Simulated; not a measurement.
## What other settings do to the phonons of SiPb (model cell, started as layered BN type)

Which inputs matter for the phonons of SiPb (model cell, started as layered BN type), and which break the run?

Calculated with an electronic-structure code; DFT PBEsol, scalar-relativistic, plane waves, PAW.

The structure was built from a prototype and need not be the compound's stable phase.

**1. Starting point**

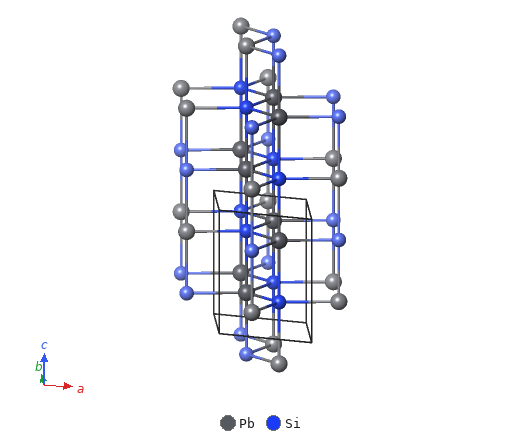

Start, viewed from a free direction; lead dark grey, silicon blue. 1×2×2 cells are drawn. Some periodic images of atoms are drawn too.

**2. Zone-centre response**

The cell comes from relaxations at this level that are not shown. The zone centre comes first: it holds the modes that light can see, as far as symmetry allows. No field response is asked, since the mesh shows no gap.

input.yaml

```yaml
crystal:
  lattice:
    - [4.7844966383, 3.1807e-06, 0.0]
    - [-2.3922510737, 4.1434940427, 0.0]
    - [0.0, 0.0, 5.7978855877]
  atoms:
    - { symbol: Pb, position: [0.3333333333, 0.6666666667, 0.25] }
    - { symbol: Pb, position: [0.6666666667, 0.3333333333, 0.75] }
    - { symbol: Si, position: [0.6666666667, 0.3333333333, 0.25] }
    - { symbol: Si, position: [0.3333333333, 0.6666666667, 0.75] }
kpoints:
  mp_grid: { grid: [12, 12, 8] }
hamiltonian:
  xc: pbesol
scf:
  occupations: { method: methfessel_paxton, width: 0.2 }
output:
  eigenvalues: true
phonons:
  method: dfpt
```

The run is started by

```
$ dft run input.yaml --threads 4 --pin off --max-ram 7168MiB --backend cpu --events-out ev --progress --plain --runs-dir out
```

Numbers of over 12 decimals in the logs are rounded to 6 here.

Log:

```text
Engine: dft, x86_64-unknown-linux-gnu
Pseudopotentials: kind: paw
Pseudopotential: Pb, paw, valence charge 14, recommended cutoff 420 eV (normal), Pb.paw
Pseudopotential: Si, paw, valence charge 4, recommended cutoff 420 eV (normal), Si.paw
Functional definition: PBEsol
  exchange = pbesol_x
  correlation = pbesol_c
Crystal: 4 atoms, lattice volume = 114.940 Å³
Basis set: ecut = 420 eV, 2221 PW (Γ), exchange–correlation on 64×64×80 points (8 copies of the dense FFT grid, shifted against one another)
Bands: 22, of which v1, the nominal top of the filled ones, is band 18 counted from 1 (17 counted from 0)
Symmetry: 24 space group operations
k-points: 320 of 1152 (irreducible under 2 space group operations, time reversal used)
Non-local potential: Pb, projectors of the file, l = 0: 2, l = 1: 2, l = 2: 2, l = 3: 2
Non-local potential: Si, projectors of the file, l = 0: 2, l = 1: 2, l = 2: 2
PAW form: soft (Blöchl's): semilocal exchange-correlation on the pseudo side does not see the compensation charge
PAW frozen core: Pb, regenerated for the run's functional, and the local potential with it (the file was generated under x = pbe(κ = 0.804, μ = 0.219515), c = pbe(β = 0.066725))
PAW frozen core: Si, regenerated for the run's functional, and the local potential with it (the file was generated under x = pbe(κ = 0.804, μ = 0.219515), c = pbe(β = 0.066725))
PAW one-centre angular grid: Pb, 590 points (default); XC on 64 Gauss nodes
PAW one-centre angular grid: Si, 110 points (default); XC on 64 Gauss nodes
Initial density: superposition of atomic densities (neutral atoms: chi_scale 0, normalization atom), corrected by the library's trained network
Initial wavefunctions: pseudopotential atomic-orbital guess
Functional: x = pbesol(κ = 0.804, μ = 0.123457), c = pbesol(β = 0.046)
SCF iter   1: F=—  HF=-24750.407062 eV  |F-HF|=—  |Δ(HF+E_count)|=         —  Δρ=2.05e-3  dr2=7.61e-3  ethr=1.77e-3  ⟨swp⟩=6.4  Hψ=36262  notcnv=0
preconditioner: auto → LDOS  [metal: Δε(μ)=0.023 eV  Ē_g=13.521 eV  σ=0.200 eV  W_gap=0.10  n_scr=22 (ndim 8)  ℏωp=20.8 eV  f_vac=0.044  D(μ)=2.32/eV (n_scr^D=20)  β→1.0]
SCF iter   2: F=—  HF=-24750.404437 eV  |F-HF|=—  |Δ(HF+E_count)|=   2.62e-3  S|Δr|=    0.00e0  Δρ=5.28e-4  dr2=3.10e-4  ethr=2.11e-5  ⟨swp⟩=2.6  Hψ=15492  notcnv=0
SCF iter   3: F=—  HF=-24750.404496 eV  |F-HF|=—  |Δ(HF+E_count)|=   5.89e-5  S|Δr|=    0.00e0  Δρ=2.59e-4  dr2=6.83e-5  ethr=8.62e-7  ⟨swp⟩=2.0  Hψ=12852  notcnv=0
SCF iter   4: F=—  HF=-24750.404467 eV  |F-HF|=—  |Δ(HF+E_count)|=   2.91e-5  S|Δr|=    0.00e0  Δρ=4.24e-5  dr2=1.66e-6  ethr=1.90e-7  ⟨swp⟩=2.0  Hψ=12161  notcnv=0
SCF iter   5: F=—  HF=-24750.404467 eV  |F-HF|=—  |Δ(HF+E_count)|=   4.53e-7  S|Δr|=    0.00e0  Δρ=5.07e-6  dr2=2.70e-8  ethr=4.62e-9  ⟨swp⟩=2.0  Hψ=12948  notcnv=0
SCF iter   6: F=—  HF=-24750.404467 eV  |F-HF|=—  |Δ(HF+E_count)|=   2.03e-8  S|Δr|=    0.00e0  Δρ=6.75e-7  dr2=7.53e-10  ethr=7.50e-11  ⟨swp⟩=2.0  Hψ=9752  notcnv=0
SCF iter   7: F=—  HF=-24750.404467 eV  |F-HF|=—  |Δ(HF+E_count)|=  1.16e-10  S|Δr|=    0.00e0  Δρ=1.60e-7  dr2=3.55e-11  ethr=2.09e-12  ⟨swp⟩=2.0  Hψ=9571  notcnv=0
SCF iter   8: F=-24750.404467 eV  HF=-24750.404467 eV  |F-HF|=3.64e-12  |Δ(HF+E_count)|=  1.46e-11  S|Δr|=    0.00e0  Δρ=1.22e-8  dr2=8.08e-14  ethr=1.00e-12  ⟨swp⟩=7.1  Hψ=40313  notcnv=0
SCF 1 converged in 8 iterations: F = -24750.404467 eV  dr2 = 8.08e-14
  greatest PAW one-centre occupation: 0.978 electrons in one spin orbital (limit 2), on the Pb atom at site 1 (counted from 0), in its partial waves of l = 2
DFPT response loops at Γ: preconditioner auto → Kerker (q_TF=auto, 2.248 Å⁻¹) (partly filled bands, converged f_vac=0.043); β = 1.00, the filter's whole step (`scf.mixing.beta` (0.50) is not read by the response loops under this deck's `scf.mixing.preconditioner`; to damp them name `kerker` or `kerker_dos`, under which they read `scf.mixing.beta`, and type it under 1.00, their step now; both keys bind the ground state too); Broyden in place of MSR1
SCF converged after 8 iterations
Stability not checked: this state was not tested for a lower state beside it, because cold or Methfessel-Paxton smearing, or corrected tetrahedra, fill the levels in a way that the test cannot read (fill_not_monotonic; see scf.lower_state_search)
Free energy (F): -24750.404467 eV
Harris-Foulkes:  -24750.404467 eV  (|F-HF|=3.64e-12)
Internal energy: -24750.404302 eV  (E = F + TS)
E sigma→0 (E₀):  -24750.404425 eV
Entropy (-TS):   -0.000165 eV (-0.041 meV/atom)
Fermi energy:    7.111201 eV
--- Per-component energies (eV) ---
  E_band       = -151.113911
  E_kinetic    = 657.839728
  E_local      = -2714.109716  (includes V_loc(G=0)·N_el)
  E_nonlocal   = 756.471818
  E_hartree    = 1094.088075
  E_xc         = -544.280887
  E_vxc        = -355.388992  (∫ρ·V_xc dr)
  E_paw        = -21513.718175  (= ΣΔE_a)
  E_vpaw       = -684.103005  (= ΣTr[D̂ρ^β])
  E_aug_tail   = 0.000106  (compensation charges beyond the density's cutoff)
  E_ewald      = -2486.882605
  E_core_change = 0.187355  (= ΣΔE_core)
  E_smearing   = -0.000165  (= −TS)
  E_closure    = -0.000000  (closes the sum)
  Σ components = -24750.404467   (vs F -24750.404467, Δ=0.00e0)
--- Band table (eV; the first three rows and the last of 320) ---
  k-point 0: bands = [... 14 lower, 5.0059, 5.0059, 6.0490, 7.3337, 7.4747, 7.4747, 8.7931, 8.7931]
  k-point 1: bands = [... 14 lower, 5.0728, 5.0728, 5.4493, 7.3335, 7.3335, 8.0703, 8.8382, 8.8382]
  k-point 2: bands = [... 14 lower, 4.6063, 5.2702, 5.2702, 6.9627, 6.9627, 9.0009, 9.0009, 9.2344]
  k-point 319: bands = [... 14 lower, 4.2759, 4.2759, 8.1666, 8.1666, 8.6706, 8.6706, 10.1446, 10.1446]
--- Phonons (Γ-DFPT): 4 representative perturbations + reference, on 320 of 1152 k-points (Σ response iterations 12) ---
  k mesh reduced under 2 symmetry operations, with k and −k counted as one. Each operation leaves every solved perturbation unchanged. A smaller set is not used because it would not reduce the number of displacements times k-points to solve
  ASR residual: 1.797e-5 → 0.000e0 eV/Å²; symmetrization residual: 6.181e-5 eV/Å²
  ASR residual per site (eV/Å²): 1.80e-5 1.80e-5 5.85e-6 5.85e-6
  Γ frequencies (cm⁻¹): 0.00 0.00 0.00 27.59 32.79 32.79 166.69 176.86 239.02 239.02 250.66 250.66
  non-analytic LO–TO correction: not included (Born effective charges unavailable; polar crystals: no LO–TO splitting at Γ)
```

Wall time 44 s (4 threads of Intel Xeon 6975P-C (Granite Rapids), shared host); peak memory 3 GiB; 2.7 min of CPU time.

Reading the cycles: dr2 is the Hartree energy of the density residual (eV), the measure of convergence; HF is the Harris–Foulkes estimate of the energy, which meets the free energy F at convergence.

This step gave:

| Item | Value |
| --- | --- |
| volume per atom | 28.74 Å³ |
| gap on the k-mesh | 0 eV |
| sum-rule residual before enforcement | 1.80e-5 eV/Å² |
| point group | 6/mmm |
| highest optical mode at the zone centre (no LO-TO term) | 250.7 cm⁻¹ |
| lowest optical zone-centre mode | 27.59 cm⁻¹ |

Patterns of degenerate modes are one choice out of their space. Modes at Γ, with each element's share of the kinetic energy:

```
mode  frequency (cm⁻¹)  symmetry  Pb %  Si %
   1               0.0  acoustic    88    12
   2               0.0  acoustic    88    12
   3               0.0  acoustic    88    12
   4              27.6       B1g    88    12
   5              32.8       E2g    89    11
   6              32.8       E2g    89    11
   7             166.7       B1g    12    88
   8             176.9       A2u    12    88
   9             239.0       E1u    12    88
  10             239.0       E1u    12    88
  11             250.7       E2g    11    89
  12             250.7       E2g    11    89
```

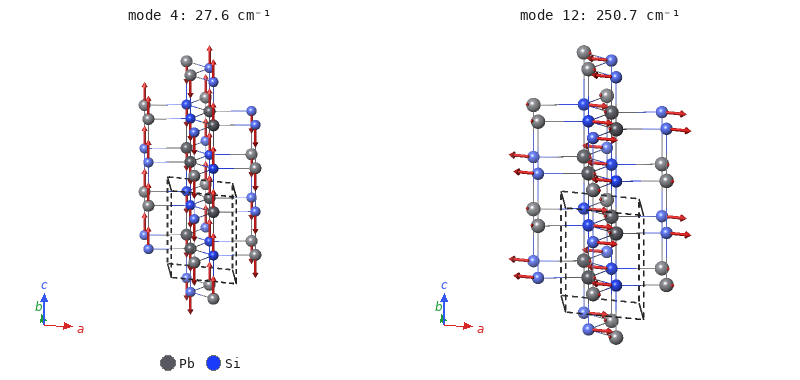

Displacement patterns of modes 4 and 12 at Γ; arrows are exaggerated. 1×2×2 cells are drawn. Some periodic images of atoms are drawn too.

Before it was imposed, the acoustic sum rule was missed by 1.8e-5 eV/Å². Small misses are needed for a sound result but don't prove that mesh and cutoff are converged. The lowest optical mode is real, 27.6 cm⁻¹.

**3. Phonons on a q mesh**

Stability and thermal properties need the whole zone. Linear response on a 3×3×2 q mesh gives force constants as far as a supercell of that size would.

Changes to input.yaml since step 2:

```diff
@@ -20 +20,9 @@
   method: dfpt
+  qmesh: [3, 3, 2]
+  temperatures: { t_max: 1000, t_step: 50 }
+  qpath:
+    path:
+      - [[0.0, 0.0, 0.0], [0.5, 0.0, 0.0], [0.33333333, 0.33333333, 0.0], [0.0, 0.0, 0.0], [0.0, 0.0, 0.5], [0.5, 0.0, 0.5], [0.33333333, 0.33333333, 0.5], [0.0, 0.0, 0.5]]
+      - [[0.5, 0.0, 0.5], [0.5, 0.0, 0.0]]
+      - [[0.33333333, 0.33333333, 0.5], [0.33333333, 0.33333333, 0.0]]
+    npoints: 10
```

Log:

```text
Warning: phonons: the dynamical matrix that this run interpolates holds no multipole term above the dipole-dipole one, and a site of this crystal is no centre of inversion, so its interpolated transverse optical and acoustic branches and sound speeds can stay off near Gamma, and the density of states and the thermodynamics with them. What a run solves at a wave vector of phonons.qpoints, Gamma apart, where the deck admits one, is free of this, and under fd what a larger phonons.supercell samples
[...]
Crystal: 4 atoms, lattice volume = 114.940 Å³
Basis set: ecut = 420 eV, 2221 PW (Γ), exchange–correlation on 64×64×80 points (8 copies of the dense FFT grid, shifted against one another)
Bands: 22, of which v1, the nominal top of the filled ones, is band 18 counted from 1 (17 counted from 0)
Symmetry: 24 space group operations
k-points: 95 of 1152
[...]
SCF iter   1: F=—  HF=-24750.407296 eV  |F-HF|=—  |Δ(HF+E_count)|=         —  Δρ=2.04e-3  dr2=7.60e-3  ethr=1.77e-3  ⟨swp⟩=6.5  Hψ=10810  notcnv=0
[...]
SCF iter   8: F=-24750.404467 eV  HF=-24750.404467 eV  |F-HF|=1.46e-11  |Δ(HF+E_count)|=  2.55e-11  S|Δr|=    0.00e0  Δρ=1.13e-8  dr2=6.82e-14  ethr=1.00e-12  ⟨swp⟩=7.1  Hψ=11841  notcnv=0
SCF 1 converged in 8 iterations: F = -24750.404467 eV  dr2 = 6.82e-14
[...]
iter 1 solved again at ethr=3.32e-7 eV; its pass at ethr=3.10e-3 eV (dr2=1.20e-4 eV) is discarded
SCF iter   1: F=—  HF=-24750.404467 eV  |F-HF|=—  |Δ(HF+E_count)|=         —  Δρ=7.27e-7  dr2=4.32e-10  ethr=3.32e-7  ⟨swp⟩=3.2  Hψ=17322  notcnv=0
eigensolver tolerance schedule: the retry pair's looser diagonalisation over-reported the residual by 276808.39 of it (diagonalisation noise at an unbounded share of the residual, at the tolerance the schedule requests for it); recorded, not acted on — ethr = c·dr2/N_el stays at c = 1.0e-1
[...]
SCF iter   2: F=—  HF=-24750.404467 eV  |F-HF|=—  |Δ(HF+E_count)|=   6.15e-7  S|Δr|=    0.00e0  Δρ=1.06e-6  dr2=9.18e-10  ethr=1.20e-12  ⟨swp⟩=4.3  Hψ=7097  notcnv=0
[...]
SCF iter   6: F=-24750.404467 eV  HF=-24750.404467 eV  |F-HF|=3.64e-12  |Δ(HF+E_count)|=  3.64e-12  S|Δr|=    0.00e0  Δρ=7.01e-8  dr2=4.10e-12  ethr=1.00e-12  ⟨swp⟩=2.3  Hψ=5613  notcnv=0
SCF 2 converged in 6 iterations: F = -24750.404467 eV  dr2 = 4.10e-12
phonons: the bands overlap, so this run is a metal and interpolates without the dipole-dipole term. If the crystal is really an insulator or semiconductor, its LO-TO splitting is missing
NSCF: frozen V_eff on 95 k-points
[...]
DFPT response loops at q = (0, 0, 0) (fractional): preconditioner auto → Kerker (q_TF=auto, 2.248 Å⁻¹) (partly filled bands, converged f_vac=0.043); β = 1.00, the filter's whole step (`scf.mixing.beta` (0.50) is not read by the response loops under this deck's `scf.mixing.preconditioner`; to damp them name `kerker` or `kerker_dos`, under which they read `scf.mixing.beta`, and type it under 1.00, their step now; both keys bind the ground state too); Broyden in place of MSR1
[...]
SCF converged after 8 iterations
[...]
Free energy (F): -24750.404467 eV
[...]
Internal energy: -24750.404302 eV  (E = F + TS)
E sigma→0 (E₀):  -24750.404425 eV
Entropy (-TS):   -0.000165 eV (-0.041 meV/atom)
Fermi energy:    7.111201 eV
[...]
--- Band table (eV; the first three rows and the last of 95) ---
  k-point 0: bands = [... 14 lower, 5.0059, 5.0059, 6.0490, 7.3337, 7.4747, 7.4747, 8.7931, 8.7931]
  k-point 1: bands = [... 14 lower, 5.0728, 5.0728, 5.4493, 7.3335, 7.3335, 8.0703, 8.8382, 8.8382]
  k-point 2: bands = [... 14 lower, 4.6063, 5.2702, 5.2702, 6.9627, 6.9627, 9.0009, 9.0009, 9.2344]
  k-point 94: bands = [... 14 lower, 3.9671, 3.9671, 8.5130, 8.5130, 9.1935, 9.1935, 9.9800, 9.9800]
--- Phonons (Γ-DFPT): 4 representative perturbations + reference (Σ response iterations 12) ---
  ASR residual: 1.548e-5 → 0.000e0 eV/Å²; symmetrization residual: 6.995e-6 eV/Å²
  ASR residual per site (eV/Å²): 1.55e-5 1.55e-5 7.07e-6 7.07e-6
[...]
--- Phonons (arbitrary-q DFPT): 6 irreducible q on the 3×3×2 mesh ---
  q = [0.0000, 0.0000, 0.0000] (star 1, of the zone-centre solve; hermiticity 2.53e-6, symmetrization 1.72e-7): -0.00 -0.00 0.00 27.59 32.79 32.79 166.69 176.86 239.02 239.02 250.66 250.66
  q = [0.0000, 0.0000, -0.5000] (star 1, 4 solved perturbations in 930 linear systems a pass and spin channel, the states on 370 of 1152 k-point pairs; hermiticity 4.61e-6, symmetrization 4.94e-7): 9.24 9.24 9.24 9.24 64.68 64.68 157.53 157.53 236.47 236.47 236.47 236.47
[...]
sum rule: each row above includes the acoustic sum rule's correction from the zone centre's row sums; it moved no ω² by more than (0.26 cm⁻¹)²
  mesh force constants: q→R imaginary residual 1.51e-16; ASR residual 1.548e-5 → 0.000e0 eV/Å²; symmetrization residual 6.217e-15 eV/Å²
  interpolated dispersion: 93 rows × 12 modes
  density of states and harmonic sums: on the 15×15×12 q-mesh, interpolated from the force constants of a 3×3×2 supercell (no non-analytic term)
  largest difference from the sums on the solved wave vectors: F 5.95e-3 eV, S 1.57e-5 and C_V 9.80e-6 eV/K
  zero-point energy: 0.094072 eV/cell   skipped modes (ω ≤ 0): 25, of them read as no rigid motion or as one in doubt: 22 (5.185e-2 modes/cell left out, lowest -9.48 cm⁻¹)   left out of the sums: 4.41e-3 of the cell's modes: C_V's classical limit lies that fraction below 3 k_B per atom; for a crystal, a wire or a layer, F and S can be off by more, and a phonons.interpolated_qmesh denser along its periods is the remedy for the sampling
```

Elapsed: 6 min, on 4 threads; peak memory 4.2 GiB.

Numbers from this step:

- sum-rule residual before enforcement: 1.55e-5 eV/Å²
- lowest frequency on the path: -10.95 cm⁻¹
- highest frequency on the path or at a solved wavevector: 252.6 cm⁻¹
- lowest mode on the q mesh (acoustic modes at Γ apart): 5.3 cm⁻¹

Frequencies (cm⁻¹) solved at each irreducible wavevector; negative means imaginary. Frequencies by wavevector, by row:

```
q in reciprocal lattice units  star  mode 1  mode 2  mode 3  mode 4  mode 10  mode 11  mode 12
                        0 0 0     1       0       0       0    27.6      239    250.7    250.7
                     0 0 -0.5     1     9.2     9.2     9.2     9.2    236.5    236.5    236.5
                   0 0.3333 0     6     5.3    24.7      28    35.3    230.2    235.6    242.1
                0 0.3333 -0.5     6    18.9    18.9    60.6    60.6    225.8    233.3    233.3
              0.3333 0.3333 0     2    27.2    37.5    37.5    42.9    202.6    237.7    252.6
           0.3333 0.3333 -0.5     2    40.1    40.1    63.6    63.6    206.3      247      247
```

Symmetry leaves 6 wavevectors to solve. The lowest mode among them, the acoustic zeros apart, lies at q = (0, 0.333, 0) and is real, 5.3 cm⁻¹. Between them the interpolated path dips to 11i cm⁻¹.

**4. Test: Raman on, field off**

The change under test: Raman on, field off. Against the base run the input also has no q mesh and a cap on SCF iterations.

input.yaml, the sections that differ from step 3:

```yaml
scf:
  occupations: { method: methfessel_paxton, width: 0.2 }
  max_iter: 70
phonons:
  method: dfpt
  raman: true
  dielectric: false
# crystal, kpoints, hamiltonian, output: as in step 3
```

Log:

```text
Error: invalid value for `phonons.raman`: set without dielectric: true under method: dfpt — Raman tensors are formed of the response to a field; remove raman, or set dielectric: true
```

Wall time 0.02 s (4 threads); peak memory 0.045 GiB.

The program refused the input before any cycle.

The program's message: “Error: invalid value for `phonons.raman`: set without dielectric: true under method: dfpt — Raman tensors are formed of the response to a field; remove raman, or set dielectric: true”

The fault put into the input: Raman tensors without the field response.

(Continued in part 2 of 2.)

[Logs are printed without paths, hosts, clocks, repeated set-up lines and the standing remarks that a program may print on its own settings, such as how far it seeks lower states.]

[Hosts, paths, dates, database ids (printed as entryN), source tags and the programs' standing remarks are cut or masked in the printed files.]
